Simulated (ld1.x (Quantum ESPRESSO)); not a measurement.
# Pseudopotential generation for copper: ultrasoft, LDA (PW92)

Aim: build the potential from the settings below, then test how well it stands in for the atom: other configurations, scattering, ghost states and the plane-wave cutoff that it needs.

Method: ld1.x (Quantum ESPRESSO) 7.5, LDA (PW92), scalar-relativistic.

15 further runs of the same task are left out: 3 that didn't finish, 12 set aside as unsound or not needed.

### Step 1. Settings

The settings as typed:

* element: copper (Cu, Z = 29)
* type: ultrasoft
* frozen core: [Ne]
* valence charge: 19
* reference configuration: 3s2 3p6 3d10 4s1 4p0
* partial waves: 3s (bound): rcut 0.95, rcutus 1.20 bohr; 4s (bound): rcut 0.95, rcutus 1.20 bohr; 3p (bound): rcut 1.05, rcutus 1.30 bohr; 4p (bound, empty): rcut 1.05, rcutus 1.30 bohr; 3d (bound): rcut 0.75, rcutus 1.00 bohr; 3d channel at 1.8 Ry: rcut 0.75, rcutus 1.00 bohr; 4f channel at 0.3 Ry: rcut 0.95, rcutus 1.05 bohr
* local potential: all-electron potential smoothed inside 0.80 bohr (lloc = -1)
* core correction: Bessel-smoothed model core, default radius (core density twice the valence density)
* augmentation charge: PSQ, inside the norm-conserving radii

The nodes and maxima of the atom's own shells, from an earlier all-electron run, set the scale for the radii.

All-electron outer shells of the reference configuration (LDA (PW92), scalar-relativistic, ld1.x):

```
shell  level (eV)  outermost node (bohr)  outermost maximum (bohr)
   2s    -1060.39                   0.07                      0.20
   2p     -916.43                      –                      0.16
   3s     -114.15                   0.29                      0.61
   3p      -72.03                   0.26                      0.62
   3d       -5.32                      –                      0.60
   4s       -4.86                   0.89                      2.24
   4p       -0.78                   0.98                      3.52
```

### Step 2. The generation run

Cu.in

```
 &input
   title='Cu', zed=29., rel=1, dft='PW', iswitch=3,
   config='[Ar] 3d10 4s1 4p0 4f-2',
   nld=4, rlderiv=1.40, eminld=-10.0, emaxld=5.0, deld=0.04
 /
 &inputp
   pseudotype=3, tm=.true., lloc=-1, rcloc=0.80,
   nlcc=.true., new_core_ps=.true.,
   which_augfun='PSQ', rmatch_augfun_nc=.true.,
   file_pseudopw='Cu.UPF', file_wfcaegen='ae.wfc', file_wfcncgen='nc.wfc', file_beta='beta', file_chi='chi', file_wfcusgen='us.wfc'
 /
7
3S  1  0   2.00   0.00  0.95  1.20  0.0
4S  2  0   1.00   0.00  0.95  1.20  0.0
3P  2  1   6.00   0.00  1.05  1.30  0.0
4P  3  1   0.00   0.00  1.05  1.30  0.0
3D  3  2  10.00   0.00  0.75  1.00  0.0
3D  3  2   0.00   1.80  0.75  1.00  0.0
4F  4  3  -2.00   0.30  0.95  1.05  0.0
 &test
   configts(1)='3s2 3p6 3d10 4s1 4p0'
 /
```

Run with:

```console
$ ld1.x < Cu.in > Cu.out
```

Output in Cu.out (without the banner and most projector matrices):

```text
     Program LD1 v.7.5

     !!!!!!!!!!!!!!!!!!! WARNING !!!!!!!!!!!!!!!!!!!!!!!
     Message from routine ld1_readin:
     US requires at least two energies per channel 4F
     !!!!!!!!!!!!!!!!!!!!!!!!!!!!!!!!!!!!!!!!!!!!!!!!!!!
     --------------------------- All-electron run ----------------------------

     Cu
     scalar relativistic calculation

     atomic number is 29.00
     dft =PW   lsd =0 sic =0 latt =0  beta=0.20 tr2=1.0E-14
     Exchange-correlation= PW
                           (   1   4   0   0   0   0   0)
     mesh =1199 r(mesh) = 100.25372 a.u. xmin = -7.00 dx = 0.01250
     1 Ry =  13.60569312 eV, c = 137.03599908

     n l     nl                  e(Ry)          e(Ha)          e(eV)
     1 0     1S 1( 2.00)      -649.2397      -324.6199     -8833.3565
     2 0     2S 1( 2.00)       -77.9374       -38.9687     -1060.3921
     2 1     2P 1( 6.00)       -67.3560       -33.6780      -916.4252
     3 0     3S 1( 2.00)        -8.3899        -4.1949      -114.1499
     3 1     3P 1( 6.00)        -5.2942        -2.6471       -72.0317
     3 2     3D 1(10.00)        -0.3913        -0.1957        -5.3240
     4 0     4S 1( 1.00)        -0.3571        -0.1785        -4.8581
     4 1     4P 1( 0.00)        -0.0574        -0.0287        -0.7816

     final scf error:  2.2E-16 reached in  23 iterations

     Etot =   -3304.526658 Ry,   -1652.263329 Ha,  -44960.375630 eV

     Ekin =    3352.277485 Ry,    1676.138742 Ha,   45610.058723 eV
     Encl =   -7962.292048 Ry,   -3981.146024 Ha, -108332.502157 eV
     Eh   =    1435.291357 Ry,     717.645679 Ha,   19528.133752 eV
     Exc  =    -129.803453 Ry,     -64.901727 Ha,   -1766.065949 eV

     normalization and overlap integrals

     s(1S/1S) =  1.000000  <r> =   0.0522  <r2> =    0.0037  r(max) =   0.0341
     s(2S/2S) =  1.000000  <r> =   0.2357  <r2> =    0.0655  r(max) =   0.1960
     s(2P/2P) =  1.000000  <r> =   0.2066  <r2> =    0.0524  r(max) =   0.1585
     s(3S/3S) =  1.000000  <r> =   0.7133  <r2> =    0.5890  r(max) =   0.6112
     s(3P/3P) =  1.000000  <r> =   0.7502  <r2> =    0.6671  r(max) =   0.6189
     s(3D/3D) =  1.000000  <r> =   1.0469  <r2> =    1.5705  r(max) =   0.5961
     s(4S/4S) =  1.000000  <r> =   2.8944  <r2> =    9.8876  r(max) =   2.2428
     s(4P/4P) =  1.000000  <r> =   4.8673  <r2> =   29.4081  r(max) =   3.5173

     ------------------------ End of All-electron run ------------------------

     --------------------- Generating US pseudopotential ---------------------

      Generating local potential from pseudized AE potential:
      Matching radius rcloc =   0.8000

      Local pseudo, rcloc= 0.805 Estimated cut-off energy=    38.44 Ry

      Computing core charge for nlcc:

       r > 0.33 : true rho core
      Core charge pseudized with two Bessel functions
      Integrated core pseudo-charge :   7.53
      Wfc-us  3S rcutus= 1.200  Estimated cut-off energy=    37.61 Ry
      Wfc-us  4S rcutus= 1.200  Estimated cut-off energy=    76.79 Ry
      Wfc-us  3P rcutus= 1.294  Estimated cut-off energy=    50.55 Ry
      Wfc-us  4P rcutus= 1.294  Estimated cut-off energy=    94.92 Ry
      Wfc-us  3D rcutus= 1.008  Estimated cut-off energy=   112.38 Ry
      Wfc-us  3D rcutus= 1.008  Estimated cut-off energy=   126.97 Ry
      Wfc-us  4F rcutus= 1.059  Estimated cut-off energy=   123.91 Ry

     Q pseudized with Bessel functions
     Expected ecutrho=     949.7095 due to l1=  2   l2=  3

     ------------------- End of pseudopotential generation -------------------

     [... the all-electron block is printed once more ...]


     Computing logarithmic derivative in   1.40351
     Computing logarithmic derivative in   1.40351
     Computing the partial wave expansion
     R is outside the sphere for l=    0 j= 0.00
     R is outside the sphere for l=    0 j= 0.00
     R is outside the sphere for l=    1 j= 0.00
     R is outside the sphere for l=    1 j= 0.00
     R is outside the sphere for l=    2 j= 0.00
     R is outside the sphere for l=    2 j= 0.00
     R is outside the sphere for l=    3 j= 0.00

     ---------------------- Testing the pseudopotential ----------------------

     Cu
     scalar relativistic calculation

     atomic number is 29.00   valence charge is 19.00
     dft =PW   lsd =0 sic =0 latt =0  beta=0.20 tr2=1.0E-14
     mesh =1199 r(mesh) = 100.25372 xmin = -7.00 dx = 0.01250

     n l     nl             e AE (Ry)        e PS (Ry)    De AE-PS (Ry)
     1 0     3S   1( 2.00)       -8.38986       -8.38984       -0.00002
     2 1     3P   1( 6.00)       -5.29423       -5.29421       -0.00002
     3 2     3D   1(10.00)       -0.39130       -0.39130       -0.00001
     2 0     4S   1( 1.00)       -0.35707       -0.35706       -0.00001
     3 1     4P   1( 0.00)       -0.05745       -0.05744       -0.00000

     eps = 1.7E-15  iter =  8

     Etot =   -3304.526658 Ry,   -1652.263329 Ha,  -44960.375630 eV
     Etotps =  -438.309651 Ry,    -219.154826 Ha,   -5963.506606 eV

     Ekin =     131.553338 Ry,      65.776669 Ha,    1789.874339 eV
     Encl =    -940.434340 Ry,    -470.217170 Ha,  -12795.261030 eV
     Ehrt =     352.719520 Ry,     176.359760 Ha,    4798.993549 eV
     Ecxc =     -85.064735 Ry,     -42.532367 Ha,   -1157.364679 eV
     (Ecc =     -43.075660 Ry,     -21.537830 Ha,    -586.074207 eV)
     Epseu=     102.916566 Ry,      51.458283 Ha,    1400.251214 eV

     ---------------------- End of pseudopotential test ----------------------
```

Wall time 2.4 s (1 thread of Neoverse-V1, shared host). This counts the later configuration tests of the new file too.

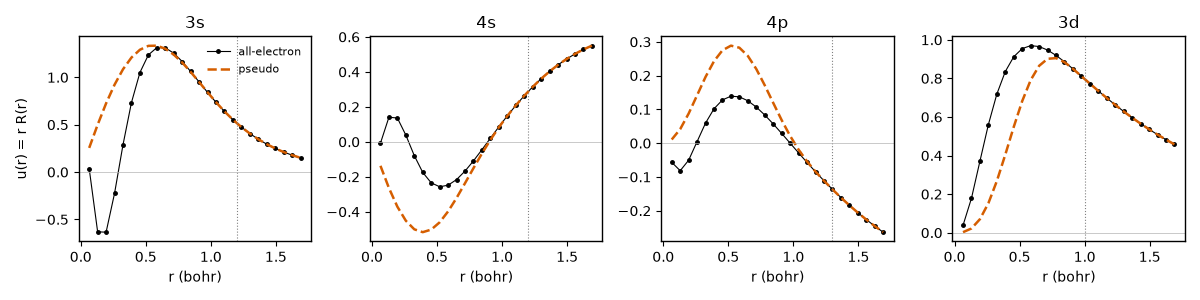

Bound waves of the atom and their pseudo partners (3s, 4s, 4p, 3d), with the matching radii dotted. The curves join 26 sampled radii, too few to resolve the innermost nodes.

### Step 3. Testing the new file in other configurations

Cu.test.in

```
 &input
   title='Cu', zed=29., rel=1, dft='PW', iswitch=2,
   config='[Ar] 3d10 4s1 4p0 4f-2'
 /
 &test
   file_pseudo='Cu.UPF', nconf=10,
   configts(1)='3s2 3p6 3d10 4s1 4p0',
   configts(2)='3s2 3p6 3d10 4s0 4p0',
   configts(3)='3s2 3p6 3d9 4s0 4p0',
   configts(4)='3s2 3p6 3d8 4s0 4p0',
   configts(5)='3s2 3p6 3d10 4s0 4p1',
   configts(6)='3s1 3p6 3d10 4s1 4p0',
   configts(7)='3s2 3p6 3d10 4s0.5 4p0',
   configts(8)='3s2 3p5 3d10 4s1 4p0',
   configts(9)='3s2 3p6 3d10 4s1 4p0', lsdts(9)=1,
   configts(10)='3s2 3p6 3d9 4s0 4p0', lsdts(10)=1
 /
```

Run with:

```console
$ ld1.x < Cu.test.in > Cu.test.out
```

Cu.test.out, the pseudopotential blocks:

```text
     ---------------------- Testing the pseudopotential ----------------------

     Cu
     scalar relativistic calculation

     atomic number is 29.00   valence charge is 19.00
     dft =PW   lsd =0 sic =0 latt =0  beta=0.20 tr2=1.0E-14
     mesh =1199 r(mesh) = 100.25372 xmin = -7.00 dx = 0.01250

     n l     nl             e AE (Ry)        e PS (Ry)    De AE-PS (Ry)
     1 0     3S   1( 2.00)       -8.38986       -8.38984       -0.00002
     2 1     3P   1( 6.00)       -5.29423       -5.29421       -0.00002
     3 2     3D   1(10.00)       -0.39130       -0.39130       -0.00001
     2 0     4S   1( 1.00)       -0.35707       -0.35706       -0.00001
     3 1     4P   1( 0.00)       -0.05745       -0.05744       -0.00000

     eps = 1.7E-15  iter =  8

     Etot =   -3304.526658 Ry,   -1652.263329 Ha,  -44960.375630 eV
     Etotps =  -438.309651 Ry,    -219.154826 Ha,   -5963.506606 eV

     Ekin =     131.553338 Ry,      65.776669 Ha,    1789.874339 eV
     Encl =    -940.434340 Ry,    -470.217170 Ha,  -12795.261030 eV
     Ehrt =     352.719520 Ry,     176.359760 Ha,    4798.993549 eV
     Ecxc =     -85.064735 Ry,     -42.532367 Ha,   -1157.364679 eV
     (Ecc =     -43.075660 Ry,     -21.537830 Ha,    -586.074207 eV)
     Epseu=     102.916566 Ry,      51.458283 Ha,    1400.251214 eV

     ---------------------- End of pseudopotential test ----------------------

     ---------------------- Testing the pseudopotential ----------------------

     Cu
     [...]
     n l     nl             e AE (Ry)        e PS (Ry)    De AE-PS (Ry)
     1 0     3S   1( 2.00)       -9.02830       -9.02753       -0.00077
     2 1     3P   1( 6.00)       -5.93485       -5.93466       -0.00019
     3 2     3D   1(10.00)       -1.02948       -1.02971        0.00023
     2 0     4S   1( 0.00)       -0.89312       -0.89266       -0.00046
     3 1     4P   1( 0.00)       -0.48709       -0.48674       -0.00035

     eps = 3.3E-15  iter = 11

     Etot =   -3303.907250 Ry,   -1651.953625 Ha,  -44951.948146 eV
     Etotps =  -437.690379 Ry,    -218.845189 Ha,   -5955.080978 eV
     dEtot_ae =       0.619409 Ry
     dEtot_ps =       0.619272 Ry,   Delta E=       0.000136 Ry

     [...]
     ---------------------- End of pseudopotential test ----------------------

     ---------------------- Testing the pseudopotential ----------------------

     Cu
     [...]
     n l     nl             e AE (Ry)        e PS (Ry)    De AE-PS (Ry)
     1 0     3S   1( 2.00)      -10.27484      -10.27457       -0.00026
     2 1     3P   1( 6.00)       -7.17158       -7.16998       -0.00160
     3 2     3D   1( 9.00)       -2.20390       -2.20270       -0.00120
     2 0     4S   1( 0.00)       -1.65698       -1.65718        0.00019
     3 1     4P   1( 0.00)       -1.13058       -1.13245        0.00186

     eps = 2.7E-16  iter = 12

     Etot =   -3302.313118 Ry,   -1651.156559 Ha,  -44930.258882 eV
     Etotps =  -436.096232 Ry,    -218.048116 Ha,   -5933.391509 eV
     dEtot_ae =       2.213540 Ry
     dEtot_ps =       2.213419 Ry,   Delta E=       0.000121 Ry

     [...]
     ---------------------- End of pseudopotential test ----------------------

     ---------------------- Testing the pseudopotential ----------------------

     Cu
     [...]
     n l     nl             e AE (Ry)        e PS (Ry)    De AE-PS (Ry)
     1 0     3S   1( 2.00)      -11.77179      -11.76414       -0.00765  !
     2 1     3P   1( 6.00)       -8.65320       -8.64357       -0.00963  !
     3 2     3D   1( 8.00)       -3.61999       -3.60915       -0.01083  !
     2 0     4S   1( 0.00)       -2.54454       -2.54523        0.00069
     3 1     4P   1( 0.00)       -1.91174       -1.92043        0.00869  !

     eps = 2.4E-15  iter = 13

     Etot =   -3299.419527 Ry,   -1649.709763 Ha,  -44890.889567 eV
     Etotps =  -433.207489 Ry,    -216.603744 Ha,   -5894.088153 eV
     dEtot_ae =       5.107131 Ry
     dEtot_ps =       5.102162 Ry,   Delta E=       0.004969 Ry

     [...]
     ---------------------- End of pseudopotential test ----------------------

     ---------------------- Testing the pseudopotential ----------------------

     Cu
     [...]
     n l     nl             e AE (Ry)        e PS (Ry)    De AE-PS (Ry)
     1 0     3S   1( 2.00)       -8.54424       -8.54260       -0.00165
     2 1     3P   1( 6.00)       -5.44964       -5.44962       -0.00002
     3 2     3D   1(10.00)       -0.54434       -0.54447        0.00013
     2 0     4S   1( 0.00)       -0.46407       -0.46405       -0.00002
     3 1     4P   1( 1.00)       -0.13615       -0.13603       -0.00013

     eps = 4.5E-15  iter = 12

     Etot =   -3304.213952 Ry,   -1652.106976 Ha,  -44956.121042 eV
     Etotps =  -437.996873 Ry,    -218.998437 Ha,   -5959.251045 eV
     dEtot_ae =       0.312706 Ry
     dEtot_ps =       0.312778 Ry,   Delta E=      -0.000072 Ry

     [...]
     ---------------------- End of pseudopotential test ----------------------

     ---------------------- Testing the pseudopotential ----------------------

     Cu
     [...]
     n l     nl             e AE (Ry)        e PS (Ry)    De AE-PS (Ry)
     1 0     3S   1( 1.00)       -9.56811       -9.57575        0.00764  !
     2 1     3P   1( 6.00)       -6.46128       -6.45371       -0.00757  !
     3 2     3D   1(10.00)       -1.48158       -1.48216        0.00058
     2 0     4S   1( 1.00)       -1.03022       -1.02968       -0.00054
     3 1     4P   1( 0.00)       -0.58288       -0.58697        0.00409

     eps = 7.2E-15  iter = 14

     Etot =   -3295.579717 Ry,   -1647.789858 Ha,  -44838.646287 eV
     Etotps =  -429.356746 Ry,    -214.678373 Ha,   -5841.696129 eV
     dEtot_ae =       8.946942 Ry
     dEtot_ps =       8.952905 Ry,   Delta E=      -0.005963 Ry

     [...]
     ---------------------- End of pseudopotential test ----------------------

     ---------------------- Testing the pseudopotential ----------------------

     Cu
     [...]
     n l     nl             e AE (Ry)        e PS (Ry)    De AE-PS (Ry)
     1 0     3S   1( 2.00)       -8.69366       -8.69328       -0.00037
     2 1     3P   1( 6.00)       -5.59907       -5.59895       -0.00012
     3 2     3D   1(10.00)       -0.69561       -0.69568        0.00007
     2 0     4S   1( 0.50)       -0.61662       -0.61643       -0.00019
     3 1     4P   1( 0.00)       -0.26077       -0.26065       -0.00012

     eps = 9.9E-15  iter =  9

     Etot =   -3304.284200 Ry,   -1652.142100 Ha,  -44957.076812 eV
     Etotps =  -438.067210 Ry,    -219.033605 Ha,   -5960.208032 eV
     dEtot_ae =       0.242459 Ry
     dEtot_ps =       0.242441 Ry,   Delta E=       0.000018 Ry

     [...]
     ---------------------- End of pseudopotential test ----------------------

     ---------------------- Testing the pseudopotential ----------------------

     Cu
     [...]
     n l     nl             e AE (Ry)        e PS (Ry)    De AE-PS (Ry)
     1 0     3S   1( 2.00)       -9.55449       -9.54703       -0.00746  !
     2 1     3P   1( 5.00)       -6.44917       -6.43931       -0.00986  !
     3 2     3D   1(10.00)       -1.47073       -1.46967       -0.00106
     2 0     4S   1( 1.00)       -1.03094       -1.03069       -0.00025
     3 1     4P   1( 0.00)       -0.58355       -0.58398        0.00043

     eps = 6.0E-15  iter = 14

     Etot =   -3298.685955 Ry,   -1649.342978 Ha,  -44880.908818 eV
     Etotps =  -432.471527 Ry,    -216.235764 Ha,   -5884.074882 eV
     dEtot_ae =       5.840703 Ry
     dEtot_ps =       5.838124 Ry,   Delta E=       0.002579 Ry

     [...]
     ---------------------- End of pseudopotential test ----------------------

     ---------------------- Testing the pseudopotential ----------------------

     Cu
     [...]
     n l     nl             e AE (Ry)        e PS (Ry)    De AE-PS (Ry)
     1 0     3S   1( 1.00)       -8.38405       -8.38354       -0.00051
     2 1     3P   1( 3.00)       -5.28906       -5.28881       -0.00025
     3 2     3D   1( 5.00)       -0.39214       -0.39211       -0.00003
     2 0     4S   1( 1.00)       -0.38067       -0.38066       -0.00001
     3 1     4P   1( 0.00)       -0.07233       -0.07231       -0.00002
     1 0     3S   2( 1.00)       -8.38603       -8.38653        0.00050
     2 1     3P   2( 3.00)       -5.28980       -5.29004        0.00024
     3 2     3D   2( 5.00)       -0.38084       -0.38087        0.00004
     2 0     4S   2( 0.00)       -0.32150       -0.32149       -0.00001
     3 1     4P   2( 0.00)       -0.03463       -0.03467        0.00004

     eps = 3.3E-15  iter = 10

     Etot =   -3304.541259 Ry,   -1652.270630 Ha,  -44960.574283 eV
     Etotps =  -438.324253 Ry,    -219.162127 Ha,   -5963.705277 eV
     dEtot_ae =      -0.014601 Ry
     dEtot_ps =      -0.014602 Ry,   Delta E=       0.000001 Ry

     [...]
     ---------------------- End of pseudopotential test ----------------------

     ---------------------- Testing the pseudopotential ----------------------

     Cu
     [...]
     n l     nl             e AE (Ry)        e PS (Ry)    De AE-PS (Ry)
     1 0     3S   1( 1.00)      -10.31395      -10.31727        0.00332
     2 1     3P   1( 3.00)       -7.20971       -7.20915       -0.00056
     3 2     3D   1( 5.00)       -2.23878       -2.23766       -0.00113
     2 0     4S   1( 0.00)       -1.66664       -1.66677        0.00013
     3 1     4P   1( 0.00)       -1.13698       -1.13980        0.00282
     1 0     3S   2( 1.00)      -10.23130      -10.22747       -0.00383
     2 1     3P   2( 3.00)       -7.12917       -7.12662       -0.00255
     3 2     3D   2( 4.00)       -2.16534       -2.16417       -0.00118
     2 0     4S   2( 0.00)       -1.64639       -1.64664        0.00024
     3 1     4P   2( 0.00)       -1.12356       -1.12447        0.00091

     eps = 7.6E-15  iter = 17

     Etot =   -3302.331479 Ry,   -1651.165739 Ha,  -44930.508689 eV
     Etotps =  -436.114603 Ry,    -218.057302 Ha,   -5933.641460 eV
     dEtot_ae =       2.195180 Ry
     dEtot_ps =       2.195048 Ry,   Delta E=       0.000132 Ry

     [...]
     ---------------------- End of pseudopotential test ----------------------
```

Excitation and ionisation energies from 3s2 3p6 3d10 4s1 4p0, with the error of the potential. Spin-polarised rows fill open shells by Hund's rule and count from the unpolarised reference.

```tsv
valence configuration	charge	ΔE all-electron (eV)	error AE − PS (meV)
3s2 3p6 3d10 4s0 4p0	+1	8.427	+1.9
3s2 3p6 3d9 4s0 4p0	+2	30.117	+1.6
3s2 3p6 3d8 4s0 4p0	+3	69.486	+68
3s2 3p6 3d10 4s0 4p1	0	4.255	-1.0
3s1 3p6 3d10 4s1 4p0	+1	121.729	-81
3s2 3p6 3d10 4s0.5 4p0	+0.5	3.299	+0.2
3s2 3p5 3d10 4s1 4p0	+1	79.467	+35
3s2 3p6 3d10 4s1 4p0 (spin-polarised)	0	-0.199	0.0
3s2 3p6 3d9 4s0 4p0 (spin-polarised)	+2	29.867	+1.8
```

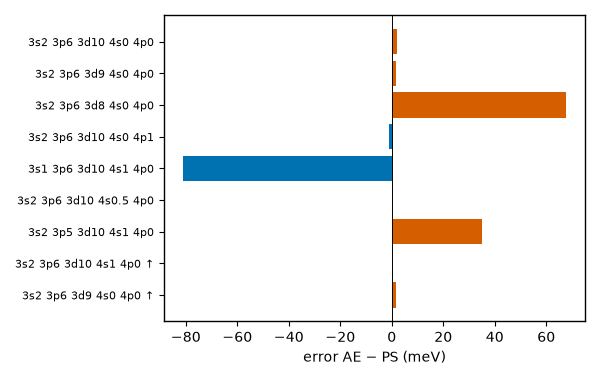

Error of the potential in each test configuration; ↑ marks spin-polarised tests.

### Step 4. Does it scatter like the atom?

Taken from the files of the generation run. The phase is arctan(r·u′/u) with u = r·R, unwrapped, with energies in Ry. A pole is an energy at which the radial function vanishes at the test radius. The pseudo phase is shifted by a multiple of π to meet the all-electron one at the reference energy. Levels narrower than the energy grid can be missing from the poles. Left out: p, where the overlap operator is not positive , so their phases aren't trusted. The last column is the largest difference on the grid between −1 and +1 Ry.

| channel | radius (bohr) | reference (Ry) | poles AE | poles PS | window around the reference with phases within 0.05 rad (Ry) | largest difference near zero (rad) |
| --- | --- | --- | --- | --- | --- | --- |
| s | 1.40 | -0.36 | -7.83 | -7.83 | the whole range | 0.000 |
| d | 1.40 | -0.39 | 0.91 | 0.91 | the whole range | 0.000 |
| f | 1.40 | 0.30 | none | none | the whole range | 0.000 |

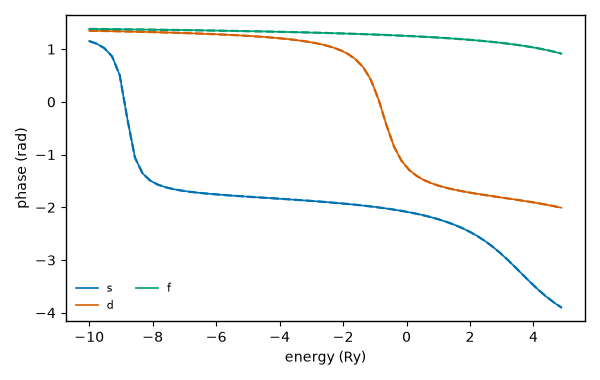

Phases by channel: all-electron solid, pseudo dashed.

### Step 5. Plane-wave convergence, by spherical Bessel functions

A separate test, outside the generator: the pseudo-atom's Hamiltonian at the reference potential is diagonalised in spherical Bessel functions j_l(qr) that vanish at 20 bohr, with q² up to the cutoff.

No cutoffs are read. The overlap operator is not positive in p (lowest eigenvalue -0.916), so the test is not defined there. The ghost test is not conclusive.

### Step 6. Outcome

```
                                                quantity                              value
                                                 cutoffs                     not determined
                                            bound ghosts                     not determined
         largest test error (AE − PS), unpolarised tests  -81 meV, for 3s1 3p6 3d10 4s1 4p0
largest phase difference near zero energy, channels read                          0.000 rad
         lowest eigenvalue of the overlap (Bessel basis)                         -0.916 (p)
               density cutoff estimated by the generator                             950 Ry
```

In words: The overlap operator is not positive definite in p, so a plane-wave run would break down once the basis is large enough. By total energies transferability is fair: the largest error is 81 meV on 121.7 eV, for 3s1 3p6 3d10 4s1 4p0. That test lies far up in energy; among those under 40 eV, nearer to bonding, the largest error is 1.9 meV. No cutoffs are read. Ghosts could not be judged. Near zero energy the phases of the channels with partial waves that could be evaluated agree within 0.001 rad.
